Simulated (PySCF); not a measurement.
# C3H6SeSi: core binding energies at several levels of theory

Aim: compute the core binding energies of C3H6SeSi (`C=C1C[SiH2][Se]1`) at several levels, and see how far they spread and what each costs.

Programs: PySCF 2.14.0, with density-fitted response routines of our own. Each step states its level of theory. These are calculated values for one molecule in the gas phase, unless marked as measured. Atoms are numbered from 0 throughout.

## (1) The molecule as given

11 atoms, charge 0, multiplicity 1; geometry from: PBE0-D3(BJ)/def2-SVP.

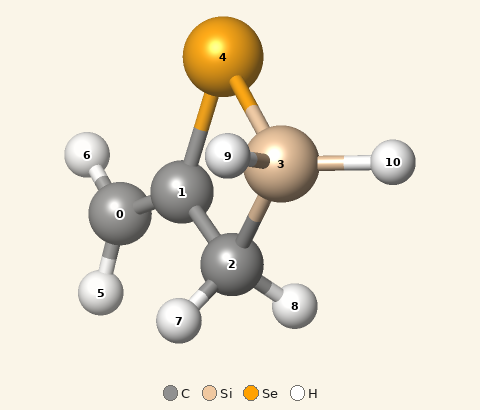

The starting geometry (carbon grey, silicon light orange, selenium orange, hydrogen white), atoms numbered; sticks join atoms by distance.

## (2) X-ray photoelectron lines: SCAN, X2C

What the job is given:

```
{"job": {"kind": "xps"}, "charge": 0, "multiplicity": 1}
C      2.073105     0.139406     0.172600
C      0.755412    -0.005241     0.307132
C     -0.287699    -0.177059    -0.781271
Si    -1.801285     0.029843     0.342010
Se    -0.208831     0.008795     1.987504
H      2.525985     0.126646    -0.823464
H      2.734812     0.273315     1.031407
H     -0.175055     0.547634    -1.602973
H     -0.243709    -1.189935    -1.215907
H     -2.550591     1.313772     0.203619
H     -2.782087    -1.095120     0.364283
```

With the program's defaults for keys left out, this is: delta-SCF UKS SCAN, pcX-2 on the ionised atom, pcseg-1 elsewhere, spin-free X2C.

On the command line:

```console
> OMP_NUM_THREADS=1 python probes_run.py task.json out
```

This one command runs all jobs of the session in turn.

The program printed:

```text
ground state, core basis on atom 0 (C), 148 functions
  cycle   1  E = -2831.30297349  |g| = 4.53e-01
  cycle   2  E = -2831.24702560  |g| = 6.09e-01
  cycle   3  E = -2831.35862535  |g| = 8.41e-02
  cycle   4  E = -2831.36078688  |g| = 4.27e-02
  cycle   5  E = -2831.36134232  |g| = 1.42e-02
  cycle   6  E = -2831.36139627  |g| = 5.73e-03
  cycle   7  E = -2831.36140548  |g| = 2.52e-03
  cycle   8  E = -2831.36140519  |g| = 6.52e-04
  cycle   9  E = -2831.36140746  |g| = 1.88e-04
  E(ground) = -2831.40718325 Eh
hole in C 1s of atom 0
  cycle   1  E = -2820.12256908  |g| = 1.51e+00
  cycle   2  E = -2818.74509249  |g| = 2.07e+00
  cycle   3  E = -2820.42677889  |g| = 6.64e-01
  cycle   4  E = -2820.53609614  |g| = 5.51e-01
  cycle   5  E = -2820.71165999  |g| = 9.45e-02
  cycle   6  E = -2820.71525219  |g| = 3.92e-02
  cycle   7  E = -2820.71618511  |g| = 8.28e-03
  cycle   8  E = -2820.71623585  |g| = 3.64e-03
  cycle   9  E = -2820.71624737  |g| = 2.23e-03
  cycle  10  E = -2820.71625570  |g| = 1.19e-03
  cycle  11  E = -2820.71625872  |g| = 6.85e-04
  cycle  12  E = -2820.71625801  |g| = 3.04e-04
  E(ion) = -2820.76178393 Eh   <S^2> = 0.7800   hole on atom = 1.000   binding energy = 289.676 eV
ground state, core basis on atom 1 (C), 148 functions
  cycle   1  E = -2831.36442720  |g| = 6.16e-02
  cycle   2  E = -2831.36387764  |g| = 5.17e-02
  cycle   3  E = -2831.36410364  |g| = 4.36e-02
  cycle   4  E = -2831.36460827  |g| = 9.02e-03
  cycle   5  E = -2831.36463139  |g| = 1.89e-03
  cycle   6  E = -2831.36463392  |g| = 3.30e-04
  E(ground) = -2831.41040811 Eh
hole in C 1s of atom 1
  cycle   1  E = -2820.07176303  |g| = 1.52e+00
  cycle   2  E = -2817.99742927  |g| = 2.42e+00
  cycle   3  E = -2820.41584358  |g| = 6.07e-01
  cycle   4  E = -2820.19872399  |g| = 7.86e-01
  cycle   5  E = -2820.65462618  |g| = 1.66e-01
  cycle   6  E = -2820.66874785  |g| = 8.23e-02
  cycle   7  E = -2820.67243900  |g| = 2.23e-02
  cycle   8  E = -2820.67288352  |g| = 1.16e-02
  cycle   9  E = -2820.67314082  |g| = 8.02e-03
  cycle  10  E = -2820.67337652  |g| = 6.06e-03
  cycle  11  E = -2820.67346446  |g| = 3.20e-03
  cycle  12  E = -2820.67347347  |g| = 1.37e-03
  cycle  13  E = -2820.67347792  |g| = 6.35e-04
  cycle  14  E = -2820.67347887  |g| = 2.23e-04
  E(ion) = -2820.71842111 Eh   <S^2> = 0.8627   hole on atom = 1.000   binding energy = 290.944 eV
ground state, core basis on atom 2 (C), 148 functions
  cycle   1  E = -2831.36095918  |g| = 5.78e-02
  cycle   2  E = -2831.36083895  |g| = 2.70e-02
  cycle   3  E = -2831.36067458  |g| = 3.62e-02
  cycle   4  E = -2831.36101635  |g| = 7.77e-03
  cycle   5  E = -2831.36102715  |g| = 5.81e-04
  cycle   6  E = -2831.36102960  |g| = 2.04e-04
  E(ground) = -2831.40670839 Eh
hole in C 1s of atom 2
  cycle   1  E = -2820.10154364  |g| = 1.51e+00
  cycle   2  E = -2819.02595806  |g| = 2.04e+00
  cycle   3  E = -2820.54914045  |g| = 4.97e-01
  cycle   4  E = -2820.58075450  |g| = 4.31e-01
  cycle   5  E = -2820.67966509  |g| = 8.22e-02
  cycle   6  E = -2820.68190751  |g| = 4.05e-02
  cycle   7  E = -2820.68297347  |g| = 1.16e-02
  cycle   8  E = -2820.68305066  |g| = 6.38e-03
  cycle   9  E = -2820.68307946  |g| = 2.24e-03
  cycle  10  E = -2820.68309062  |g| = 1.58e-03
  cycle  11  E = -2820.68309958  |g| = 1.18e-03
  cycle  12  E = -2820.68310988  |g| = 1.00e-03
  cycle  13  E = -2820.68312236  |g| = 7.08e-04
  cycle  14  E = -2820.68312828  |g| = 3.96e-04
  E(ion) = -2820.72821151 Eh   <S^2> = 0.7755   hole on atom = 1.000   binding energy = 290.577 eV
ground state, core basis on atom 3 (Si), 159 functions
  cycle   1  E = -2831.45403168  |g| = 2.87e-01
  cycle   2  E = -2831.45406318  |g| = 3.57e-02
  cycle   3  E = -2831.45395525  |g| = 3.29e-02
  cycle   4  E = -2831.45417358  |g| = 1.01e-02
  cycle   5  E = -2831.45420078  |g| = 3.01e-03
  cycle   6  E = -2831.45420371  |g| = 3.83e-04
  E(ground) = -2831.45906885 Eh
hole in Si 1s of atom 3
  cycle   1  E = -2762.50299694  |g| = 4.35e+00
  cycle   2  E = -2761.17793554  |g| = 2.56e+00
  cycle   3  E = -2758.61659921  |g| = 2.25e+00
  cycle   4  E = -2763.42820253  |g| = 4.77e-01
  cycle   5  E = -2763.46519307  |g| = 4.40e-01
  cycle   6  E = -2763.55918245  |g| = 1.69e-01
  cycle   7  E = -2763.57477757  |g| = 4.06e-02
  cycle   8  E = -2763.57549375  |g| = 2.09e-02
  cycle   9  E = -2763.57579489  |g| = 4.82e-03
  cycle  10  E = -2763.57580765  |g| = 9.73e-04
  cycle  11  E = -2763.57580870  |g| = 3.73e-04
  E(ion) = -2763.58854020 Eh   <S^2> = 0.7530   hole on atom = 1.000   binding energy = 1846.851 eV
hole in Si 2p of atom 3
  cycle   1  E = -2827.16167799  |g| = 1.24e+00
  cycle   2  E = -2825.71367217  |g| = 1.69e+00
  cycle   3  E = -2827.09038252  |g| = 7.67e-01
  cycle   4  E = -2827.48606265  |g| = 1.39e-01
  cycle   5  E = -2827.48048799  |g| = 1.63e-01
  cycle   6  E = -2827.49850009  |g| = 3.54e-02
  cycle   7  E = -2827.49929428  |g| = 1.23e-02
  cycle   8  E = -2827.49934056  |g| = 7.84e-03
  cycle   9  E = -2827.49937487  |g| = 1.82e-03
  cycle  10  E = -2827.49937624  |g| = 6.59e-04
  cycle  11  E = -2827.49937752  |g| = 3.09e-04
  E(ion) = -2827.51604560 Eh   <S^2> = 0.7544   hole on atom = 1.002   binding energy = 107.295 eV
  2p3/2 = 107.045 eV   2p1/2 = 107.669 eV
```

Wall time 31 s (1 thread of Arm Neoverse V2, shared host); peak memory 0.54 GiB.

The holes in one table. −ε is the ground-state orbital energy:

| hole | stands for | environment | ΔSCF (eV; 2p as the shell's mean) | −ε (eV) | ⟨S²⟩ |
| --- | --- | --- | --- | --- | --- |
| C1s on C0 | C0 | terminal =CH2 carbon | 289.68 | 273.5 | 0.780 |
| C1s on C1 | C1 | fully substituted alkene carbon | 290.94 (doubtful) | 274.9 | 0.863 |
| C1s on C2 | C2 | allylic sp3 CH2 bonded to Si | 290.58 | 274.0 | 0.776 |
| Si1s on Si3 | Si3 | silicon bonded to C, Se, 2 H, in a 4-membered ring | 1846.85 | 1794.1 | 0.753 |
| Si2p on Si3 | Si3 | silicon bonded to C, Se, 2 H, in a 4-membered ring | 107.25 | 96.8 | 0.754 |

Doubtful: the ion did not converge, its hole moved, or its ⟨S²⟩ is well above 0.75.

With the spin-orbit splitting: Si3 2p3/2 107.04, 2p1/2 107.67 eV. The table gives each 2p level as the mean over the whole 2p shell (two parts 2p3/2, one part 2p1/2), which differs a little from the single hole in the log.

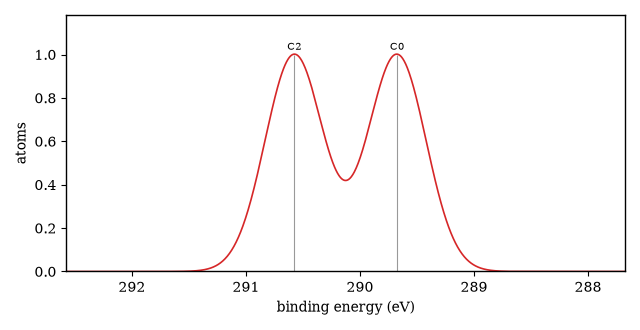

The C1s photoelectron lines, weighted by the number of atoms. Only 2 of the 3 C atoms are covered by sound results. Lines are broadened to a width of 0.60 eV (Gaussian).

## (3) Core-electron binding energies: B3LYP, X2C

Same as in step 2 but for these lines:

```diff
@@ -1,2 +1,2 @@
-{"job": {"kind": "xps"}, "charge": 0, "multiplicity": 1}
+{"job": {"kind": "xps", "xc": "B3LYP"}, "charge": 0, "multiplicity": 1}
 C      2.073105     0.139406     0.172600
```

Level: delta-SCF UKS B3LYP, pcX-2 on the ionised atom, pcseg-1 elsewhere, spin-free X2C.

The program printed:

```text
ground state, core basis on atom 0 (C), 148 functions
  cycle   1  E = -2831.32655221  |g| = 3.97e-01
  cycle   2  E = -2831.29999746  |g| = 4.97e-01
  cycle   3  E = -2831.37015571  |g| = 7.21e-02
  cycle   4  E = -2831.37131231  |g| = 3.92e-02
  cycle   5  E = -2831.37169772  |g| = 9.57e-03
  cycle   6  E = -2831.37172624  |g| = 2.95e-03
  cycle   7  E = -2831.37172629  |g| = 6.66e-04
  cycle   8  E = -2831.37172474  |g| = 1.26e-04
  E(ground) = -2831.37455273 Eh
hole in C 1s of atom 0
  cycle   1  E = -2820.13628564  |g| = 1.52e+00
  cycle   2  E = -2819.05334552  |g| = 1.99e+00
  cycle   3  E = -2820.54638098  |g| = 5.26e-01
  cycle   4  E = -2820.59973838  |g| = 4.58e-01
  cycle   5  E = -2820.71928999  |g| = 6.82e-02
  cycle   6  E = -2820.72123463  |g| = 2.41e-02
  cycle   7  E = -2820.72158411  |g| = 4.07e-03
  cycle   8  E = -2820.72159672  |g| = 1.83e-03
  cycle   9  E = -2820.72159864  |g| = 8.69e-04
  cycle  10  E = -2820.72160142  |g| = 3.31e-04
  E(ion) = -2820.72452268 Eh   <S^2> = 0.7661   hole on atom = 1.000   binding energy = 289.802 eV
ground state, core basis on atom 1 (C), 148 functions
  cycle   1  E = -2831.37398224  |g| = 4.56e-02
  cycle   2  E = -2831.37363684  |g| = 4.35e-02
  cycle   3  E = -2831.37395408  |g| = 2.54e-02
  cycle   4  E = -2831.37411562  |g| = 3.24e-03
  cycle   5  E = -2831.37411776  |g| = 4.07e-04
  E(ground) = -2831.37714827 Eh
hole in C 1s of atom 1
  cycle   1  E = -2820.08836037  |g| = 1.53e+00
  cycle   2  E = -2818.81840544  |g| = 2.20e+00
  cycle   3  E = -2820.59903550  |g| = 3.98e-01
  cycle   4  E = -2820.65665564  |g| = 1.92e-01
  cycle   5  E = -2820.67711534  |g| = 6.33e-02
  cycle   6  E = -2820.67943364  |g| = 1.44e-02
  cycle   7  E = -2820.67957725  |g| = 7.79e-03
  cycle   8  E = -2820.67965053  |g| = 3.52e-03
  cycle   9  E = -2820.67969471  |g| = 2.04e-03
  cycle  10  E = -2820.67971900  |g| = 1.09e-03
  cycle  11  E = -2820.67971917  |g| = 3.82e-04
  E(ion) = -2820.68278121 Eh   <S^2> = 0.7897   hole on atom = 1.000   binding energy = 291.009 eV
ground state, core basis on atom 2 (C), 148 functions
  cycle   1  E = -2831.37065207  |g| = 4.40e-02
  cycle   2  E = -2831.37057493  |g| = 2.57e-02
  cycle   3  E = -2831.37063245  |g| = 2.02e-02
  cycle   4  E = -2831.37072489  |g| = 5.69e-03
  cycle   5  E = -2831.37073394  |g| = 3.88e-04
  E(ground) = -2831.37379494 Eh
hole in C 1s of atom 2
  cycle   1  E = -2820.11777402  |g| = 1.52e+00
  cycle   2  E = -2819.34288165  |g| = 1.90e+00
  cycle   3  E = -2820.61801583  |g| = 3.81e-01
  cycle   4  E = -2820.63996227  |g| = 3.15e-01
  cycle   5  E = -2820.69039588  |g| = 4.26e-02
  cycle   6  E = -2820.69114781  |g| = 1.57e-02
  cycle   7  E = -2820.69131655  |g| = 3.08e-03
  cycle   8  E = -2820.69132233  |g| = 1.71e-03
  cycle   9  E = -2820.69132456  |g| = 6.72e-04
  cycle  10  E = -2820.69132481  |g| = 2.61e-04
  E(ion) = -2820.69450810 Eh   <S^2> = 0.7605   hole on atom = 1.000   binding energy = 290.598 eV
ground state, core basis on atom 3 (Si), 159 functions
  cycle   1  E = -2831.43695272  |g| = 1.64e-01
  cycle   2  E = -2831.43700414  |g| = 3.84e-02
  cycle   3  E = -2831.43702363  |g| = 2.66e-02
  cycle   4  E = -2831.43717019  |g| = 7.40e-03
  cycle   5  E = -2831.43718400  |g| = 2.12e-03
  cycle   6  E = -2831.43718283  |g| = 2.15e-04
  E(ground) = -2831.44057271 Eh
hole in Si 1s of atom 3
  cycle   1  E = -2762.52485288  |g| = 4.39e+00
  cycle   2  E = -2762.33338858  |g| = 2.25e+00
  cycle   3  E = -2762.92102287  |g| = 9.87e-01
  cycle   4  E = -2763.50712458  |g| = 4.09e-01
  cycle   5  E = -2763.59978844  |g| = 1.85e-01
  cycle   6  E = -2763.61491074  |g| = 6.83e-02
  cycle   7  E = -2763.61737353  |g| = 1.38e-02
  cycle   8  E = -2763.61749425  |g| = 3.76e-03
  cycle   9  E = -2763.61750126  |g| = 1.01e-03
  cycle  10  E = -2763.61750228  |g| = 3.02e-04
  E(ion) = -2763.62087998 Eh   <S^2> = 0.7522   hole on atom = 1.000   binding energy = 1845.468 eV
hole in Si 2p of atom 3
  cycle   1  E = -2827.15360507  |g| = 1.23e+00
  cycle   2  E = -2826.83129026  |g| = 1.25e+00
  cycle   3  E = -2827.40075419  |g| = 3.63e-01
  cycle   4  E = -2827.48807413  |g| = 1.16e-01
  cycle   5  E = -2827.49303035  |g| = 7.57e-02
  cycle   6  E = -2827.49602244  |g| = 1.33e-02
  cycle   7  E = -2827.49612554  |g| = 2.48e-03
  cycle   8  E = -2827.49612803  |g| = 1.25e-03
  cycle   9  E = -2827.49612996  |g| = 4.22e-04
  E(ion) = -2827.49948637 Eh   <S^2> = 0.7544   hole on atom = 1.002   binding energy = 107.242 eV
  2p3/2 = 106.985 eV   2p1/2 = 107.606 eV
```

It took 42 s on 1 thread of Arm Neoverse V2, shared host; peak memory 0.61 GiB.

The holes in one table. −ε is the ground-state orbital energy:

```csv
hole,stands for,environment,ΔSCF (eV; 2p as the shell's mean),−ε (eV),⟨S²⟩
C1s on C0,C0,terminal =CH2 carbon,289.80,276.8,0.766
C1s on C1,C1,fully substituted alkene carbon,291.01,278.2,0.790
C1s on C2,C2,allylic sp3 CH2 bonded to Si,290.60,277.3,0.760
Si1s on Si3,Si3,"silicon bonded to C, Se, 2 H, in a 4-membered ring",1845.47,1803.6,0.752
Si2p on Si3,Si3,"silicon bonded to C, Se, 2 H, in a 4-membered ring",107.19,99.4,0.754
```

With the spin-orbit splitting: Si3 2p3/2 106.99, 2p1/2 107.61 eV. The table gives each 2p level as the mean over the whole 2p shell (two parts 2p3/2, one part 2p1/2), which differs a little from the single hole in the log.

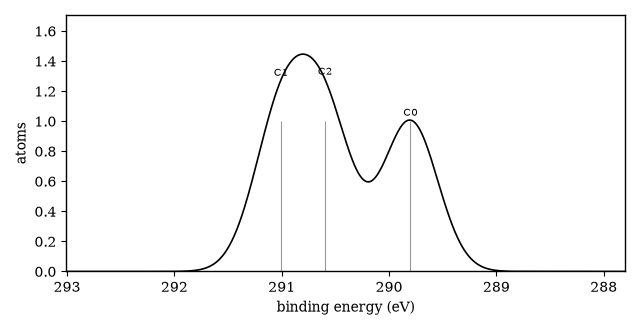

The C1s photoelectron lines, weighted by the number of atoms. Lines are broadened to a width of 0.60 eV (Gaussian).

## (4) Core-electron binding energies: PBE0, X2C

Same as in step 3 but for these lines:

```diff
@@ -1,2 +1,2 @@
-{"job": {"kind": "xps", "xc": "B3LYP"}, "charge": 0, "multiplicity": 1}
+{"job": {"kind": "xps", "xc": "PBE0"}, "charge": 0, "multiplicity": 1}
 C      2.073105     0.139406     0.172600
```

With the program's defaults for keys left out, this is: delta-SCF UKS PBE0, pcX-2 on the ionised atom, pcseg-1 elsewhere, spin-free X2C.

The program printed:

```text
ground state, core basis on atom 0 (C), 148 functions
  cycle   1  E = -2830.72044238  |g| = 3.50e-01
  cycle   2  E = -2830.70819056  |g| = 4.10e-01
  cycle   3  E = -2830.75498078  |g| = 6.82e-02
  cycle   4  E = -2830.75601939  |g| = 3.31e-02
  cycle   5  E = -2830.75629249  |g| = 7.07e-03
  cycle   6  E = -2830.75631154  |g| = 2.15e-03
  cycle   7  E = -2830.75631261  |g| = 5.28e-04
  cycle   8  E = -2830.75631149  |g| = 1.05e-04
  E(ground) = -2830.75856089 Eh
hole in C 1s of atom 0
  cycle   1  E = -2819.54035567  |g| = 1.52e+00
  cycle   2  E = -2818.67334899  |g| = 1.86e+00
  cycle   3  E = -2819.98171360  |g| = 4.79e-01
  cycle   4  E = -2820.03962809  |g| = 3.83e-01
  cycle   5  E = -2820.12327200  |g| = 6.51e-02
  cycle   6  E = -2820.12515981  |g| = 1.85e-02
  cycle   7  E = -2820.12538303  |g| = 3.62e-03
  cycle   8  E = -2820.12539888  |g| = 1.86e-03
  cycle   9  E = -2820.12540426  |g| = 1.05e-03
  cycle  10  E = -2820.12540577  |g| = 3.42e-04
  E(ion) = -2820.12773711 Eh   <S^2> = 0.7724   hole on atom = 1.000   binding energy = 289.279 eV
ground state, core basis on atom 1 (C), 148 functions
  cycle   1  E = -2830.75992517  |g| = 6.14e-02
  cycle   2  E = -2830.75960567  |g| = 4.31e-02
  cycle   3  E = -2830.75974919  |g| = 3.60e-02
  cycle   4  E = -2830.76007784  |g| = 1.68e-03
  cycle   5  E = -2830.76007762  |g| = 2.98e-04
  E(ground) = -2830.76244190 Eh
hole in C 1s of atom 1
  cycle   1  E = -2819.48943927  |g| = 1.53e+00
  cycle   2  E = -2818.44000941  |g| = 2.06e+00
  cycle   3  E = -2820.00644175  |g| = 3.89e-01
  cycle   4  E = -2820.06616036  |g| = 1.64e-01
  cycle   5  E = -2820.07941004  |g| = 4.10e-02
  cycle   6  E = -2820.08041094  |g| = 1.09e-02
  cycle   7  E = -2820.08056268  |g| = 6.52e-03
  cycle   8  E = -2820.08066363  |g| = 4.53e-03
  cycle   9  E = -2820.08076617  |g| = 2.81e-03
  cycle  10  E = -2820.08079768  |g| = 1.10e-03
  cycle  11  E = -2820.08080100  |g| = 4.17e-04
  E(ion) = -2820.08318958 Eh   <S^2> = 0.8145   hole on atom = 1.000   binding energy = 290.597 eV
ground state, core basis on atom 2 (C), 148 functions
  cycle   1  E = -2830.75592343  |g| = 6.03e-02
  cycle   2  E = -2830.75583785  |g| = 2.77e-02
  cycle   3  E = -2830.75584222  |g| = 2.70e-02
  cycle   4  E = -2830.75601967  |g| = 5.39e-03
  cycle   5  E = -2830.75602653  |g| = 3.93e-04
  E(ground) = -2830.75845919 Eh
hole in C 1s of atom 2
  cycle   1  E = -2819.52095308  |g| = 1.52e+00
  cycle   2  E = -2818.91960381  |g| = 1.76e+00
  cycle   3  E = -2820.02979367  |g| = 3.58e-01
  cycle   4  E = -2820.05740858  |g| = 2.66e-01
  cycle   5  E = -2820.09328389  |g| = 3.61e-02
  cycle   6  E = -2820.09384732  |g| = 1.20e-02
  cycle   7  E = -2820.09394899  |g| = 2.62e-03
  cycle   8  E = -2820.09395579  |g| = 1.46e-03
  cycle   9  E = -2820.09395649  |g| = 7.33e-04
  cycle  10  E = -2820.09395721  |g| = 2.51e-04
  E(ion) = -2820.09644997 Eh   <S^2> = 0.7639   hole on atom = 1.000   binding energy = 290.128 eV
ground state, core basis on atom 3 (Si), 159 functions
  cycle   1  E = -2830.82116491  |g| = 2.09e-01
  cycle   2  E = -2830.82118393  |g| = 3.09e-02
  cycle   3  E = -2830.82113203  |g| = 2.93e-02
  cycle   4  E = -2830.82132217  |g| = 7.73e-03
  cycle   5  E = -2830.82134109  |g| = 1.67e-03
  cycle   6  E = -2830.82134013  |g| = 1.59e-04
  E(ground) = -2830.82405930 Eh
hole in Si 1s of atom 3
  cycle   1  E = -2761.93892757  |g| = 4.39e+00
  cycle   2  E = -2761.99179657  |g| = 2.07e+00
  cycle   3  E = -2762.51422383  |g| = 8.61e-01
  cycle   4  E = -2762.95570545  |g| = 3.37e-01
  cycle   5  E = -2763.02146171  |g| = 1.35e-01
  cycle   6  E = -2763.02951061  |g| = 4.87e-02
  cycle   7  E = -2763.03077116  |g| = 9.50e-03
  cycle   8  E = -2763.03082606  |g| = 2.42e-03
  cycle   9  E = -2763.03082844  |g| = 7.04e-04
  cycle  10  E = -2763.03083055  |g| = 2.51e-04
  E(ion) = -2763.03356325 Eh   <S^2> = 0.7523   hole on atom = 1.000   binding energy = 1844.673 eV
hole in Si 2p of atom 3
  cycle   1  E = -2826.54976727  |g| = 1.23e+00
  cycle   2  E = -2826.34739440  |g| = 1.13e+00
  cycle   3  E = -2826.81665998  |g| = 3.22e-01
  cycle   4  E = -2826.88563624  |g| = 9.53e-02
  cycle   5  E = -2826.88913213  |g| = 5.98e-02
  cycle   6  E = -2826.89099780  |g| = 1.01e-02
  cycle   7  E = -2826.89105801  |g| = 1.95e-03
  cycle   8  E = -2826.89106072  |g| = 1.04e-03
  cycle   9  E = -2826.89106217  |g| = 4.48e-04
  E(ion) = -2826.89377009 Eh   <S^2> = 0.7556   hole on atom = 1.002   binding energy = 106.949 eV
  2p3/2 = 106.693 eV   2p1/2 = 107.311 eV
```

Run time: 41 s. Hardware: 1 thread of Arm Neoverse V2, shared host; peak memory 0.68 GiB.

Binding energies by hole, beside the orbital energy of the ground state; the difference holds orbital relaxation and, for a density functional, its self-interaction error:

```
       hole  stands for                                         environment  ΔSCF (eV; 2p as the shell's mean)  −ε (eV)   ⟨S²⟩
  C1s on C0          C0                                terminal =CH2 carbon                             289.28    278.2  0.772
  C1s on C1          C1                     fully substituted alkene carbon                             290.60    279.7  0.815
  C1s on C2          C2                        allylic sp3 CH2 bonded to Si                             290.13    278.7  0.764
Si1s on Si3         Si3  silicon bonded to C, Se, 2 H, in a 4-membered ring                            1844.67   1807.3  0.752
Si2p on Si3         Si3  silicon bonded to C, Se, 2 H, in a 4-membered ring                             106.90    100.2  0.756
```

With the spin-orbit splitting: Si3 2p3/2 106.69, 2p1/2 107.31 eV. The table gives each 2p level as the mean over the whole 2p shell (two parts 2p3/2, one part 2p1/2), which differs a little from the single hole in the log.

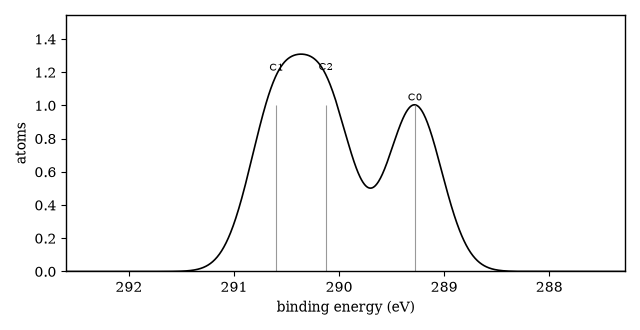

The C1s photoelectron lines, weighted by the number of atoms. Lines are broadened to a width of 0.60 eV (Gaussian).

(Continued in part 2 of 3.)
